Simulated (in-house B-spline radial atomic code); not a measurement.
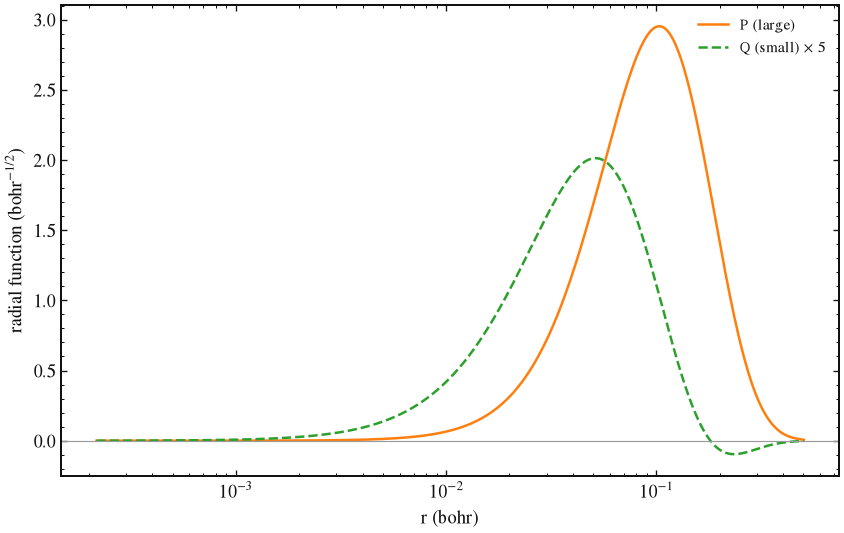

The uranium ion U⁷³⁺ in the configuration 2s2 2p6 3s2 3p6 3d3 (open shells shared over both j by 2j + 1). Method: Dirac-Hartree-Fock, average of configuration, Fermi nucleus, basis-set limit; computed with an in-house B-spline radial code.

```
Z = 92
electrons = 19.0
configuration = 2s2 2p6 3s2 3p6 3d3
hamiltonian = dirac
method = hf
spin_polarised = False
nucleus = fermi
rms_radius = 5.8571
mass_number = 238
atomic_mass = 238.050786936
speed_of_light = 137.035999084
```

The plot shows the large and small radial components of one occupied spinor.

### Which spinor (n, l, j) is it?

It is 3d3/2. The spinor has κ = 2: the large component has l = 2 and 0 radial nodes, the small one has l = 1. The small component carries 1.0 % of the norm; ⟨r⟩ = 0.122 bohr and the eigenvalue is −9340 eV. The nodes of P give n − l − 1 and its extent picks the shell; Q has as many nodes as P for κ < 0 and one more for κ > 0.

Timing: the run behind this took 0.36 s of wall time on one thread (processor not recorded).
